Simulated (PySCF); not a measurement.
# GaH: what the fields show

```tsv
atom	x (Å)	y (Å)	z (Å)
Ga	0.0000	0.0000	-0.0242
H	0.0000	0.0000	1.6578
```

Computed with PBE0/def2-TZVPPD, non-relativistic Hamiltonian with scalar-relativistic core potentials where named, at a bond length of 1.682 Å (PySCF).

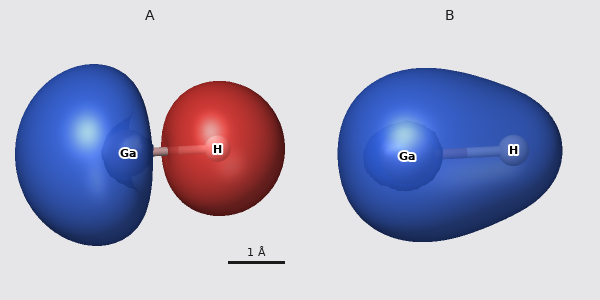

Figure 1. Two frontier orbitals, each drawn at the value that holds 80 % of its norm (blue and red are the two phases), in no order; of a degenerate pair one member is drawn.

Label each orbital by symmetry, say whether it is occupied, and order them by energy.

Answer. Orbital B: σ, occupied, −10.85 eV; mainly on Ga (70 %).
Orbital A: σ, occupied, −5.94 eV; mainly on Ga (70 %).

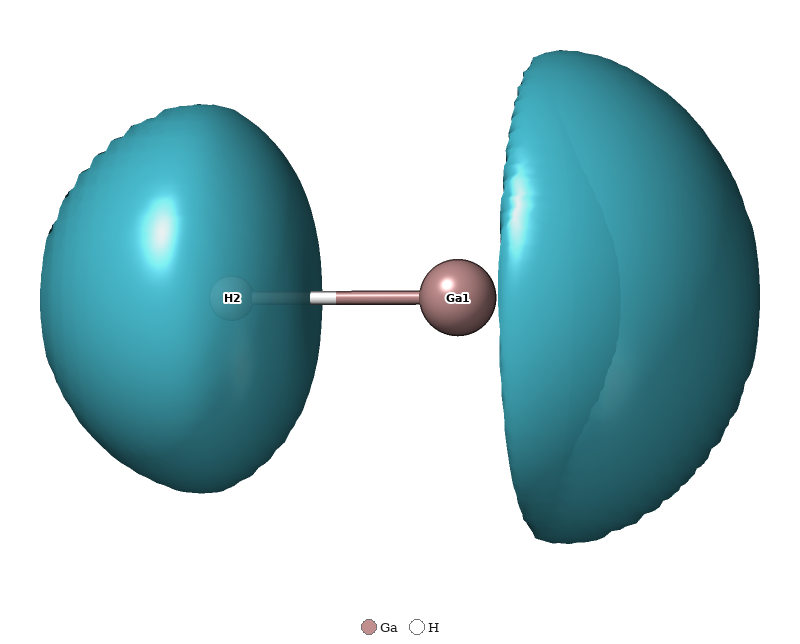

Figure 2. Isosurface of the electron localisation function at 0.8 (cyan), seen from one side. Only the valence region is drawn (cores and ρ < 0.01 e/Å³ removed).

Describe the localisation domains.

Answer. The ELF exceeds this value in one region around a hydrogen nucleus and one lobe on Ga, pointing away from the bonds (lone pairs). Along the contacts the grid gives the following. Ga–H (1.68 Å): the ELF climbs to about 1 towards the hydrogen.

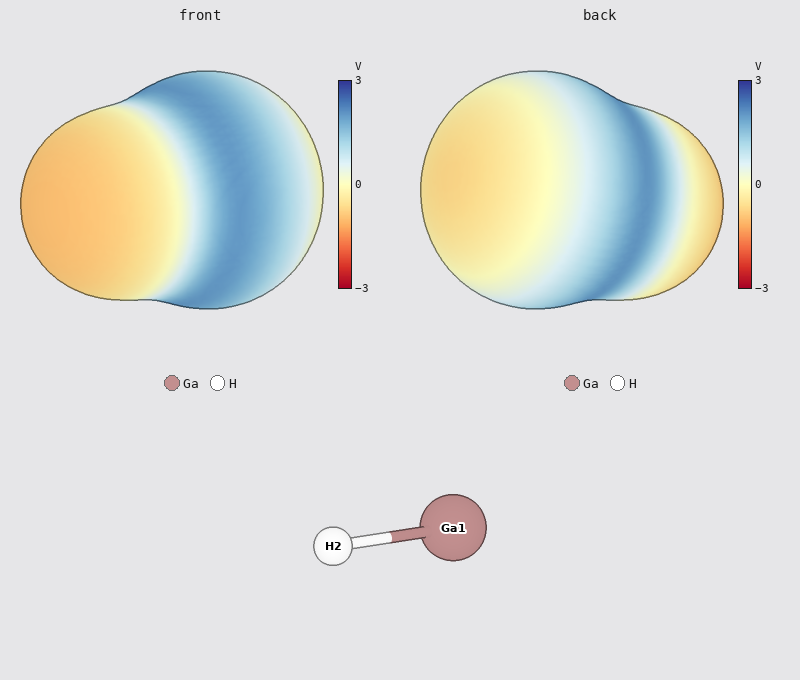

Figure 3. The electrostatic potential painted on the density surface at 0.002 e/bohr³, seen from the front and from behind; red is negative and blue positive. The bare structure is drawn below in the same view.

Where is the surface potential most negative and most positive?

Answer. The most negative region (about −1.0 V) lies over H2, the most positive (about +2.0 V) over Ga1.
